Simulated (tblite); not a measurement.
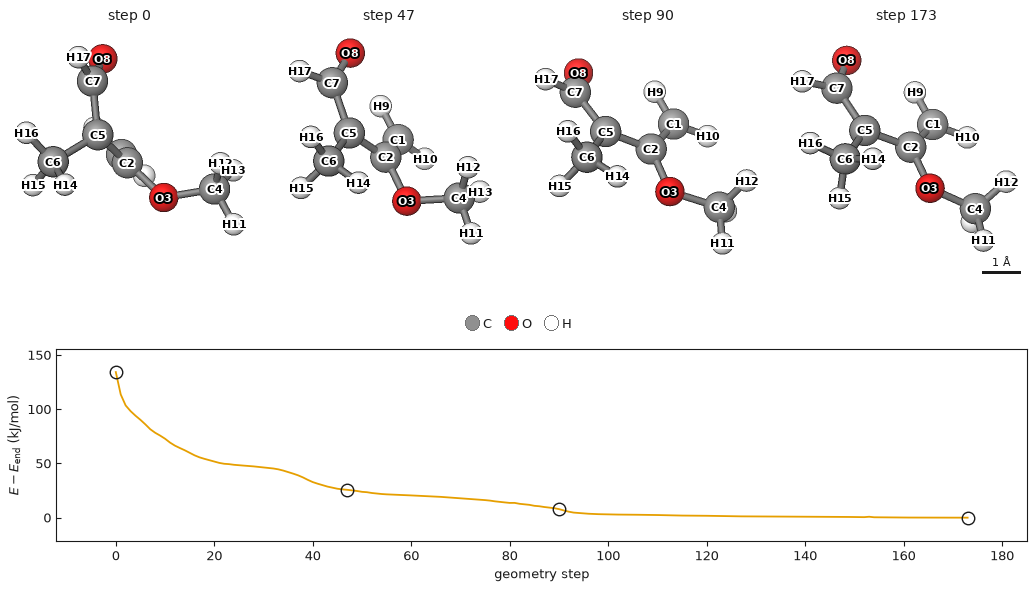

Frames of a relaxation of C6H9O2 (multiplicity 2), marked on the history of the run. Style: ball-and-stick. Shown from a free direction.

All numbers below come from GFN2-xTB geometry optimisation, gas phase (tblite). 

What happens along the run?

The largest moves after the best rigid fit, 1.75 Å, are those of H13 and H17. By element the largest moves are H 1.75 Å, C 1.26 Å, O 0.99 Å. Near-neighbour distances that change, for instance: C2–C5 1.474 → 1.428 Å, C4–H12 1.133 → 1.095 Å, C6–H16 1.124 → 1.087 Å, O3–C4 1.379 → 1.407 Å. Bond angles that change, for instance: O3–C2–C5 122.8° → 112.6°, C2–O3–C4 127.0° → 118.6°, C1–C2–O3 116.0° → 124.0°. Among other motions, groups turn about C2–O3 by about 85°. After 173 geometry steps the energy has fallen by 134.3 kJ/mol. Cost: 1.1 s on 1 thread of Arm Neoverse V1, with other jobs on the host. From step 0 to 47: H17 moves most (1.22 Å), energy −108.6 kJ/mol. From step 47 to 90: O8 moves most (1.14 Å), energy −17.8 kJ/mol. From step 90 to 173: H atoms move most (0.65 Å), energy −7.91 kJ/mol.
